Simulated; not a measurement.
# Molecular dynamics, with input and output: BSiNH₇OF (part 1 of 5)

System: BSiNH₇OF.
Method: RHF/6-31G*.

It belongs to a series of runs on one base structure; here: dynamics from the highest image of the converged band.

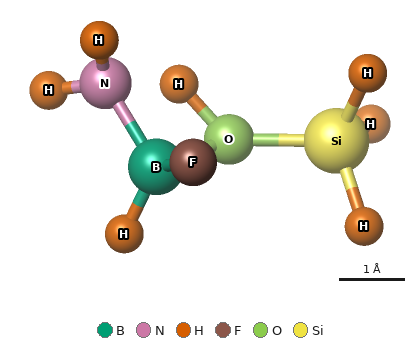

*The structure as given in the input (ball-and-stick view, seen at a tilt).*

**Results in brief**

```tsv
quantity	value
outcome	finished
mean temperature over the second half	843 K
trajectory	200 steps, 100 fs
ensemble	nve
temperature in the input	100.0 K
time step	0.5 fs
potential energy (last step)	−14872.3899 eV
mean-field energy (last step)	−14872.3899 eV
largest force (length of the vector) (last step)	2.928 eV/Å
hardware	1 thread of Arm Neoverse V1, 24 GiB of memory available, shared host
wall time	6.9 min
peak memory	0.17 GiB
```

**Remarks**

So short a trajectory is not equilibrated.

**Input file**
```yaml
crystal:
  periodic: [false, false, false]
  atoms:
    - { symbol: B, position_ang: [-0.305387, 0.063364, 0.385123] }
    - { symbol: "N", position_ang: [0.379519, 0.005482, 1.785404] }
    - { symbol: H, position_ang: [0.23414, -0.819734, 2.332935] }
    - { symbol: H, position_ang: [1.350579, 0.253504, 1.795004] }
    - { symbol: F, position_ang: [0.504484, 0.606094, -0.56645] }
    - { symbol: H, position_ang: [-0.961098, -0.879329, 0.064888] }
    - { symbol: O, position_ang: [-1.271396, 1.243307, 0.948363] }
    - { symbol: Si, position_ang: [-1.734526, 2.684562, 0.253743] }
    - { symbol: H, position_ang: [-2.239715, 2.415166, -1.098682] }
    - { symbol: H, position_ang: [-2.798928, 3.268215, 1.086846] }
    - { symbol: H, position_ang: [-0.603071, 3.625224, 0.197614] }
    - { symbol: H, position_ang: [-0.552801, 0.985848, 1.814712] }
basis:
  gaussian: { orbitals: "6-31G*" }
hamiltonian:
  xc: hf
md:
  timestep: 0.5
  n_steps: 200
  ensemble: nve
  temperature: 100.0
  initial_velocities: maxwell_boltzmann
  seed: 8914
```

Run as:
```bash
dft run input.yaml --threads 1 --pin off --max-ram 2048MiB --backend cpu --events-out ev --progress --plain --runs-dir out
```

**Log**
```
Engine: dft, aarch64-unknown-linux-gnu
Functional definition: HF
  exchange = exact_x
  correlation = 0
1009 factors; integrals over basis functions are off by at most 5.6e-4 eV
mean field evaluation 1: about -14867.9184 eV, gradient 4.0e1 eV
mean field evaluation 2: about -14867.9993 eV, gradient 4.0e1 eV
mean field evaluation 4: about -14871.2994 eV, gradient 3.5e0 eV
mean field evaluation 8: about -14871.3394 eV, gradient 1.5e-4 eV
mean field -14871.33935946 eV, -546.5116413044 hartree, gradient 1.5e-5 eV, S^2 0.000000; 0 other end points of the search recorded, 0 dependent functions left out
the calculation of the forces begins
reference -14871.33935946 eV, -546.5116413044 hartree; 25, 25 occupied and 68, 68 virtual orbitals, 1009 factors
md step     0: t =     0.00 fs  T =   100.0 K  F+E_penalty+E_count = -14871.33935946 eV  E_kin = 0.129260 eV  conserved = -14871.21009946 eV  (31 SCF iters)
these checks for a lower state are left out or cut short: starts, cluster_reference, orbital_swaps, neighbouring_geometries, increment
1009 factors; integrals over basis functions are off by at most 5.6e-4 eV
mean field evaluation 16: about -14871.3380 eV, gradient 2.3e-5 eV
mean field -14871.33795345 eV, -546.5115896345 hartree, gradient 2.4e-5 eV, S^2 0.000000; 0 other end points of the search recorded, 0 dependent functions left out
the calculation of the forces begins
reference -14871.33795345 eV, -546.5115896345 hartree; 25, 25 occupied and 68, 68 virtual orbitals, 1009 factors
md step     1: t =     0.50 fs  T =    98.9 K  F+E_penalty+E_count = -14871.33795345 eV  E_kin = 0.127873 eV  conserved = -14871.21008020 eV  (25 SCF iters)
[... from here on the SCF iterations and repeated set-up lines of each step are left out, up to the last step ...]
md step     2: t =     1.00 fs  T =    95.9 K  F+E_penalty+E_count = -14871.33403936 eV  E_kin = 0.124016 eV  conserved = -14871.21002323 eV  (25 SCF iters)
md step     3: t =     1.50 fs  T =    91.7 K  F+E_penalty+E_count = -14871.32851499 eV  E_kin = 0.118564 eV  conserved = -14871.20995061 eV  (25 SCF iters)
md step     4: t =     2.00 fs  T =    87.1 K  F+E_penalty+E_count = -14871.32251870 eV  E_kin = 0.112629 eV  conserved = -14871.20988981 eV  (25 SCF iters)
md step     5: t =     2.50 fs  T =    82.9 K  F+E_penalty+E_count = -14871.31700916 eV  E_kin = 0.107151 eV  conserved = -14871.20985788 eV  (25 SCF iters)
md step     6: t =     3.00 fs  T =    79.4 K  F+E_penalty+E_count = -14871.31250477 eV  E_kin = 0.102654 eV  conserved = -14871.20985112 eV  (25 SCF iters)
md step     7: t =     3.50 fs  T =    76.8 K  F+E_penalty+E_count = -14871.30914025 eV  E_kin = 0.099293 eV  conserved = -14871.20984717 eV  (25 SCF iters)
md step     8: t =     4.00 fs  T =    75.2 K  F+E_penalty+E_count = -14871.30700900 eV  E_kin = 0.097191 eV  conserved = -14871.20981770 eV  (25 SCF iters)
md step     9: t =     4.50 fs  T =    74.9 K  F+E_penalty+E_count = -14871.30659981 eV  E_kin = 0.096857 eV  conserved = -14871.20974299 eV  (25 SCF iters)
md step    10: t =     5.00 fs  T =    77.0 K  F+E_penalty+E_count = -14871.30911087 eV  E_kin = 0.099492 eV  conserved = -14871.20961838 eV  (33 SCF iters)
md step    11: t =     5.50 fs  T =    82.8 K  F+E_penalty+E_count = -14871.31653280 eV  E_kin = 0.107080 eV  conserved = -14871.20945288 eV  (33 SCF iters)
md step    12: t =     6.00 fs  T =    94.6 K  F+E_penalty+E_count = -14871.33152274 eV  E_kin = 0.122260 eV  conserved = -14871.20926307 eV  (33 SCF iters)
md step    13: t =     6.50 fs  T =   114.6 K  F+E_penalty+E_count = -14871.35716334 eV  E_kin = 0.148093 eV  conserved = -14871.20907008 eV  (33 SCF iters)
md step    14: t =     7.00 fs  T =   145.3 K  F+E_penalty+E_count = -14871.39666351 eV  E_kin = 0.187758 eV  conserved = -14871.20890551 eV  (33 SCF iters)
md step    15: t =     7.50 fs  T =   188.8 K  F+E_penalty+E_count = -14871.45292691 eV  E_kin = 0.244097 eV  conserved = -14871.20882973 eV  (33 SCF iters)
md step    16: t =     8.00 fs  T =   246.6 K  F+E_penalty+E_count = -14871.52772666 eV  E_kin = 0.318764 eV  conserved = -14871.20896224 eV  (33 SCF iters)
md step    17: t =     8.50 fs  T =   317.6 K  F+E_penalty+E_count = -14871.62008751 eV  E_kin = 0.410593 eV  conserved = -14871.20949456 eV  (32 SCF iters)
md step    18: t =     9.00 fs  T =   397.0 K  F+E_penalty+E_count = -14871.72374962 eV  E_kin = 0.513131 eV  conserved = -14871.21061845 eV  (32 SCF iters)
md step    19: t =     9.50 fs  T =   473.9 K  F+E_penalty+E_count = -14871.82487528 eV  E_kin = 0.612611 eV  conserved = -14871.21226415 eV  (32 SCF iters)
md step    20: t =    10.00 fs  T =   533.9 K  F+E_penalty+E_count = -14871.90380553 eV  E_kin = 0.690130 eV  conserved = -14871.21367504 eV  (32 SCF iters)
md step    21: t =    10.50 fs  T =   567.1 K  F+E_penalty+E_count = -14871.94639846 eV  E_kin = 0.733020 eV  conserved = -14871.21337820 eV  (33 SCF iters)
md step    22: t =    11.00 fs  T =   582.6 K  F+E_penalty+E_count = -14871.96371113 eV  E_kin = 0.753078 eV  conserved = -14871.21063267 eV  (32 SCF iters)
md step    23: t =    11.50 fs  T =   612.0 K  F+E_penalty+E_count = -14871.99876283 eV  E_kin = 0.791073 eV  conserved = -14871.20768956 eV  (32 SCF iters)
md step    24: t =    12.00 fs  T =   684.4 K  F+E_penalty+E_count = -14872.09302749 eV  E_kin = 0.884710 eV  conserved = -14871.20831753 eV  (32 SCF iters)
md step    25: t =    12.50 fs  T =   792.4 K  F+E_penalty+E_count = -14872.23670084 eV  E_kin = 1.024306 eV  conserved = -14871.21239450 eV  (32 SCF iters)
md step    26: t =    13.00 fs  T =   893.8 K  F+E_penalty+E_count = -14872.37127764 eV  E_kin = 1.155354 eV  conserved = -14871.21592403 eV  (32 SCF iters)
md step    27: t =    13.50 fs  T =   949.4 K  F+E_penalty+E_count = -14872.44365399 eV  E_kin = 1.227159 eV  conserved = -14871.21649449 eV  (32 SCF iters)
md step    28: t =    14.00 fs  T =   949.4 K  F+E_penalty+E_count = -14872.44200404 eV  E_kin = 1.227188 eV  conserved = -14871.21481625 eV  (32 SCF iters)
md step    29: t =    14.50 fs  T =   910.0 K  F+E_penalty+E_count = -14872.38879331 eV  E_kin = 1.176305 eV  conserved = -14871.21248815 eV  (32 SCF iters)
md step    30: t =    15.00 fs  T =   857.1 K  F+E_penalty+E_count = -14872.31836009 eV  E_kin = 1.107854 eV  conserved = -14871.21050576 eV  (32 SCF iters)
md step    31: t =    15.50 fs  T =   814.0 K  F+E_penalty+E_count = -14872.26133183 eV  E_kin = 1.052139 eV  conserved = -14871.20919241 eV  (31 SCF iters)
md step    32: t =    16.00 fs  T =   797.0 K  F+E_penalty+E_count = -14872.23869211 eV  E_kin = 1.030144 eV  conserved = -14871.20854788 eV  (32 SCF iters)
md step    33: t =    16.50 fs  T =   814.3 K  F+E_penalty+E_count = -14872.26103796 eV  E_kin = 1.052532 eV  conserved = -14871.20850547 eV  (32 SCF iters)
md step    34: t =    17.00 fs  T =   866.6 K  F+E_penalty+E_count = -14872.32921970 eV  E_kin = 1.120172 eV  conserved = -14871.20904811 eV  (32 SCF iters)
md step    35: t =    17.50 fs  T =   947.2 K  F+E_penalty+E_count = -14872.43453037 eV  E_kin = 1.224293 eV  conserved = -14871.21023706 eV  (32 SCF iters)
md step    36: t =    18.00 fs  T =  1041.2 K  F+E_penalty+E_count = -14872.55803161 eV  E_kin = 1.345873 eV  conserved = -14871.21215843 eV  (32 SCF iters)
md step    37: t =    18.50 fs  T =  1125.8 K  F+E_penalty+E_count = -14872.66996230 eV  E_kin = 1.455235 eV  conserved = -14871.21472773 eV  (32 SCF iters)
md step    38: t =    19.00 fs  T =  1172.2 K  F+E_penalty+E_count = -14872.73240509 eV  E_kin = 1.515140 eV  conserved = -14871.21726484 eV  (32 SCF iters)
md step    39: t =    19.50 fs  T =  1155.3 K  F+E_penalty+E_count = -14872.71137793 eV  E_kin = 1.493325 eV  conserved = -14871.21805294 eV  (32 SCF iters)
md step    40: t =    20.00 fs  T =  1073.8 K  F+E_penalty+E_count = -14872.60306878 eV  E_kin = 1.388018 eV  conserved = -14871.21505048 eV  (32 SCF iters)
md step    41: t =    20.50 fs  T =   968.0 K  F+E_penalty+E_count = -14872.46029394 eV  E_kin = 1.251228 eV  conserved = -14871.20906564 eV  (31 SCF iters)
md step    42: t =    21.00 fs  T =   904.2 K  F+E_penalty+E_count = -14872.37440791 eV  E_kin = 1.168714 eV  conserved = -14871.20569356 eV  (32 SCF iters)
md step    43: t =    21.50 fs  T =   917.4 K  F+E_penalty+E_count = -14872.39474567 eV  E_kin = 1.185856 eV  conserved = -14871.20888968 eV  (31 SCF iters)
md step    44: t =    22.00 fs  T =   975.2 K  F+E_penalty+E_count = -14872.47529000 eV  E_kin = 1.260587 eV  conserved = -14871.21470338 eV  (31 SCF iters)
md step    45: t =    22.50 fs  T =  1013.6 K  F+E_penalty+E_count = -14872.52775125 eV  E_kin = 1.310242 eV  conserved = -14871.21750966 eV  (30 SCF iters)
md step    46: t =    23.00 fs  T =   995.0 K  F+E_penalty+E_count = -14872.50257129 eV  E_kin = 1.286090 eV  conserved = -14871.21648098 eV  (30 SCF iters)
md step    47: t =    23.50 fs  T =   923.5 K  F+E_penalty+E_count = -14872.40739669 eV  E_kin = 1.193702 eV  conserved = -14871.21369442 eV  (31 SCF iters)
md step    48: t =    24.00 fs  T =   827.2 K  F+E_penalty+E_count = -14872.28015940 eV  E_kin = 1.069225 eV  conserved = -14871.21093395 eV  (30 SCF iters)
md step    49: t =    24.50 fs  T =   737.2 K  F+E_penalty+E_count = -14872.16183233 eV  E_kin = 0.952896 eV  conserved = -14871.20893601 eV  (31 SCF iters)
md step    50: t =    25.00 fs  T =   677.4 K  F+E_penalty+E_count = -14872.08343162 eV  E_kin = 0.875615 eV  conserved = -14871.20781644 eV  (32 SCF iters)
md step    51: t =    25.50 fs  T =   661.7 K  F+E_penalty+E_count = -14872.06281362 eV  E_kin = 0.855307 eV  conserved = -14871.20750631 eV  (31 SCF iters)
md step    52: t =    26.00 fs  T =   694.0 K  F+E_penalty+E_count = -14872.10496801 eV  E_kin = 0.897000 eV  conserved = -14871.20796767 eV  (31 SCF iters)
md step    53: t =    26.50 fs  T =   768.3 K  F+E_penalty+E_count = -14872.20237874 eV  E_kin = 0.993126 eV  conserved = -14871.20925301 eV  (31 SCF iters)
md step    54: t =    27.00 fs  T =   868.8 K  F+E_penalty+E_count = -14872.33447857 eV  E_kin = 1.123035 eV  conserved = -14871.21144363 eV  (31 SCF iters)
md step    55: t =    27.50 fs  T =   969.2 K  F+E_penalty+E_count = -14872.46723280 eV  E_kin = 1.252817 eV  conserved = -14871.21441563 eV  (30 SCF iters)
md step    56: t =    28.00 fs  T =  1036.1 K  F+E_penalty+E_count = -14872.55659309 eV  E_kin = 1.339239 eV  conserved = -14871.21735446 eV  (31 SCF iters)
md step    57: t =    28.50 fs  T =  1040.1 K  F+E_penalty+E_count = -14872.56278336 eV  E_kin = 1.344481 eV  conserved = -14871.21830284 eV  (30 SCF iters)
md step    58: t =    29.00 fs  T =   978.5 K  F+E_penalty+E_count = -14872.47996035 eV  E_kin = 1.264865 eV  conserved = -14871.21509494 eV  (30 SCF iters)
md step    59: t =    29.50 fs  T =   893.4 K  F+E_penalty+E_count = -14872.36377251 eV  E_kin = 1.154829 eV  conserved = -14871.20894393 eV  (31 SCF iters)
md step    60: t =    30.00 fs  T =   851.8 K  F+E_penalty+E_count = -14872.30709353 eV  E_kin = 1.101084 eV  conserved = -14871.20601002 eV  (32 SCF iters)
md step    61: t =    30.50 fs  T =   883.9 K  F+E_penalty+E_count = -14872.35236111 eV  E_kin = 1.142574 eV  conserved = -14871.20978682 eV  (32 SCF iters)
md step    62: t =    31.00 fs  T =   951.0 K  F+E_penalty+E_count = -14872.44476732 eV  E_kin = 1.229295 eV  conserved = -14871.21547225 eV  (32 SCF iters)
md step    63: t =    31.50 fs  T =   989.6 K  F+E_penalty+E_count = -14872.49682066 eV  E_kin = 1.279175 eV  conserved = -14871.21764519 eV  (32 SCF iters)
md step    64: t =    32.00 fs  T =   968.0 K  F+E_penalty+E_count = -14872.46739019 eV  E_kin = 1.251258 eV  conserved = -14871.21613209 eV  (31 SCF iters)
md step    65: t =    32.50 fs  T =   895.8 K  F+E_penalty+E_count = -14872.37118128 eV  E_kin = 1.157943 eV  conserved = -14871.21323780 eV  (32 SCF iters)
md step    66: t =    33.00 fs  T =   802.5 K  F+E_penalty+E_count = -14872.24794415 eV  E_kin = 1.037328 eV  conserved = -14871.21061656 eV  (31 SCF iters)
md step    67: t =    33.50 fs  T =   717.8 K  F+E_penalty+E_count = -14872.13669645 eV  E_kin = 0.927880 eV  conserved = -14871.20881668 eV  (32 SCF iters)
md step    68: t =    34.00 fs  T =   663.5 K  F+E_penalty+E_count = -14872.06545773 eV  E_kin = 0.857622 eV  conserved = -14871.20783609 eV  (33 SCF iters)
md step    69: t =    34.50 fs  T =   651.7 K  F+E_penalty+E_count = -14872.04990517 eV  E_kin = 0.842338 eV  conserved = -14871.20756752 eV  (25 SCF iters)
md step    70: t =    35.00 fs  T =   685.7 K  F+E_penalty+E_count = -14872.09435493 eV  E_kin = 0.886372 eV  conserved = -14871.20798257 eV  (33 SCF iters)
md step    71: t =    35.50 fs  T =   760.4 K  F+E_penalty+E_count = -14872.19205512 eV  E_kin = 0.982900 eV  conserved = -14871.20915472 eV  (33 SCF iters)
md step    72: t =    36.00 fs  T =   861.2 K  F+E_penalty+E_count = -14872.32434169 eV  E_kin = 1.113167 eV  conserved = -14871.21117448 eV  (33 SCF iters)
md step    73: t =    36.50 fs  T =   964.1 K  F+E_penalty+E_count = -14872.46007183 eV  E_kin = 1.246164 eV  conserved = -14871.21390822 eV  (31 SCF iters)
md step    74: t =    37.00 fs  T =  1038.7 K  F+E_penalty+E_count = -14872.55914097 eV  E_kin = 1.342593 eV  conserved = -14871.21654837 eV  (31 SCF iters)
md step    75: t =    37.50 fs  T =  1059.3 K  F+E_penalty+E_count = -14872.58645512 eV  E_kin = 1.369194 eV  conserved = -14871.21726126 eV  (32 SCF iters)
md step    76: t =    38.00 fs  T =  1025.3 K  F+E_penalty+E_count = -14872.53948675 eV  E_kin = 1.325301 eV  conserved = -14871.21418613 eV  (32 SCF iters)
md step    77: t =    38.50 fs  T =   976.9 K  F+E_penalty+E_count = -14872.47146990 eV  E_kin = 1.262761 eV  conserved = -14871.20870874 eV  (31 SCF iters)
md step    78: t =    39.00 fs  T =   973.9 K  F+E_penalty+E_count = -14872.46533063 eV  E_kin = 1.258839 eV  conserved = -14871.20649137 eV  (33 SCF iters)
md step    79: t =    39.50 fs  T =  1038.7 K  F+E_penalty+E_count = -14872.55310628 eV  E_kin = 1.342681 eV  conserved = -14871.21042526 eV  (33 SCF iters)
md step    80: t =    40.00 fs  T =  1130.4 K  F+E_penalty+E_count = -14872.67713538 eV  E_kin = 1.461154 eV  conserved = -14871.21598108 eV  (31 SCF iters)
md step    81: t =    40.50 fs  T =  1186.2 K  F+E_penalty+E_count = -14872.75150369 eV  E_kin = 1.533297 eV  conserved = -14871.21820644 eV  (32 SCF iters)
md step    82: t =    41.00 fs  T =  1174.2 K  F+E_penalty+E_count = -14872.73469206 eV  E_kin = 1.517799 eV  conserved = -14871.21689282 eV  (32 SCF iters)
md step    83: t =    41.50 fs  T =  1102.3 K  F+E_penalty+E_count = -14872.63890513 eV  E_kin = 1.424769 eV  conserved = -14871.21413637 eV  (32 SCF iters)
md step    84: t =    42.00 fs  T =   998.4 K  F+E_penalty+E_count = -14872.50205045 eV  E_kin = 1.290541 eV  conserved = -14871.21150953 eV  (32 SCF iters)
md step    85: t =    42.50 fs  T =   892.6 K  F+E_penalty+E_count = -14872.36330555 eV  E_kin = 1.153718 eV  conserved = -14871.20958735 eV  (33 SCF iters)
md step    86: t =    43.00 fs  T =   807.8 K  F+E_penalty+E_count = -14872.25260690 eV  E_kin = 1.044186 eV  conserved = -14871.20842054 eV  (33 SCF iters)
md step    87: t =    43.50 fs  T =   758.6 K  F+E_penalty+E_count = -14872.18856617 eV  E_kin = 0.980625 eV  conserved = -14871.20794151 eV  (33 SCF iters)
md step    88: t =    44.00 fs  T =   751.0 K  F+E_penalty+E_count = -14872.17883766 eV  E_kin = 0.970694 eV  conserved = -14871.20814388 eV  (33 SCF iters)
md step    89: t =    44.50 fs  T =   782.1 K  F+E_penalty+E_count = -14872.22005358 eV  E_kin = 1.010945 eV  conserved = -14871.20910864 eV  (33 SCF iters)
md step    90: t =    45.00 fs  T =   840.1 K  F+E_penalty+E_count = -14872.29682102 eV  E_kin = 1.085892 eV  conserved = -14871.21092929 eV  (33 SCF iters)
md step    91: t =    45.50 fs  T =   903.3 K  F+E_penalty+E_count = -14872.38103283 eV  E_kin = 1.167541 eV  conserved = -14871.21349151 eV  (33 SCF iters)
md step    92: t =    46.00 fs  T =   943.0 K  F+E_penalty+E_count = -14872.43498190 eV  E_kin = 1.218926 eV  conserved = -14871.21605638 eV  (31 SCF iters)
md step    93: t =    46.50 fs  T =   934.0 K  F+E_penalty+E_count = -14872.42420323 eV  E_kin = 1.207291 eV  conserved = -14871.21691200 eV  (32 SCF iters)
md step    94: t =    47.00 fs  T =   873.6 K  F+E_penalty+E_count = -14872.34338205 eV  E_kin = 1.129180 eV  conserved = -14871.21420208 eV  (32 SCF iters)
md step    95: t =    47.50 fs  T =   797.8 K  F+E_penalty+E_count = -14872.24008962 eV  E_kin = 1.031190 eV  conserved = -14871.20889945 eV  (32 SCF iters)
md step    96: t =    48.00 fs  T =   765.0 K  F+E_penalty+E_count = -14872.19498306 eV  E_kin = 0.988816 eV  conserved = -14871.20616660 eV  (33 SCF iters)
md step    97: t =    48.50 fs  T =   803.4 K  F+E_penalty+E_count = -14872.24773620 eV  E_kin = 1.038473 eV  conserved = -14871.20926338 eV  (33 SCF iters)
md step    98: t =    49.00 fs  T =   880.9 K  F+E_penalty+E_count = -14872.35306259 eV  E_kin = 1.138603 eV  conserved = -14871.21445980 eV  (32 SCF iters)
md step    99: t =    49.50 fs  T =   939.3 K  F+E_penalty+E_count = -14872.43108846 eV  E_kin = 1.214185 eV  conserved = -14871.21690396 eV  (32 SCF iters)
md step   100: t =    50.00 fs  T =   945.1 K  F+E_penalty+E_count = -14872.43765074 eV  E_kin = 1.221594 eV  conserved = -14871.21605656 eV  (32 SCF iters)
md step   101: t =    50.50 fs  T =   900.6 K  F+E_penalty+E_count = -14872.37795341 eV  E_kin = 1.164158 eV  conserved = -14871.21379526 eV  (32 SCF iters)
md step   102: t =    51.00 fs  T =   828.2 K  F+E_penalty+E_count = -14872.28211921 eV  E_kin = 1.070524 eV  conserved = -14871.21159565 eV  (32 SCF iters)
md step   103: t =    51.50 fs  T =   752.4 K  F+E_penalty+E_count = -14872.18255585 eV  E_kin = 0.972590 eV  conserved = -14871.20996609 eV  (33 SCF iters)
md step   104: t =    52.00 fs  T =   692.9 K  F+E_penalty+E_count = -14872.10457147 eV  E_kin = 0.895653 eV  conserved = -14871.20891839 eV  (34 SCF iters)
md step   105: t =    52.50 fs  T =   662.6 K  F+E_penalty+E_count = -14872.06491220 eV  E_kin = 0.856526 eV  conserved = -14871.20838642 eV  (33 SCF iters)
md step   106: t =    53.00 fs  T =   668.2 K  F+E_penalty+E_count = -14872.07211496 eV  E_kin = 0.863720 eV  conserved = -14871.20839501 eV  (33 SCF iters)
md step   107: t =    53.50 fs  T =   709.3 K  F+E_penalty+E_count = -14872.12592192 eV  E_kin = 0.916848 eV  conserved = -14871.20907369 eV  (33 SCF iters)
md step   108: t =    54.00 fs  T =   777.4 K  F+E_penalty+E_count = -14872.21544363 eV  E_kin = 1.004859 eV  conserved = -14871.21058442 eV  (33 SCF iters)
md step   109: t =    54.50 fs  T =   854.4 K  F+E_penalty+E_count = -14872.31727211 eV  E_kin = 1.104341 eV  conserved = -14871.21293148 eV  (33 SCF iters)
md step   110: t =    55.00 fs  T =   913.7 K  F+E_penalty+E_count = -14872.39663102 eV  E_kin = 1.181058 eV  conserved = -14871.21557264 eV  (32 SCF iters)
md step   111: t =    55.50 fs  T =   928.6 K  F+E_penalty+E_count = -14872.41729444 eV  E_kin = 1.200323 eV  conserved = -14871.21697123 eV  (32 SCF iters)
```
